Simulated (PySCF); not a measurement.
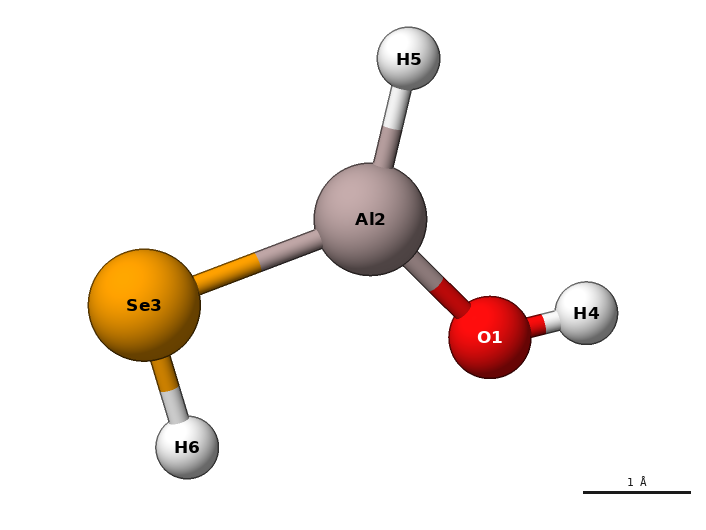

Atoms carry their numbers in the input. The computed structure is the end point of a PBE0-D4/def2-TZVP optimisation. No frequency run is at hand to confirm it as a minimum.

List the bonds and their lengths.

| bond | length (Å) |
| --- | --- |
| O1–Al2 | 1.693 |
| O1–H4 | 0.956 |
| Al2–Se3 | 2.308 |
| Al2–H5 | 1.577 |
| Se3–H6 | 1.470 |

Run time: the PBE0-D4/def2-TZVP relaxation behind this (6 atoms in its input) took 3.1 min (wall time) on 2 threads of virtual AMD Turin. The host was shared, so the time is rough.
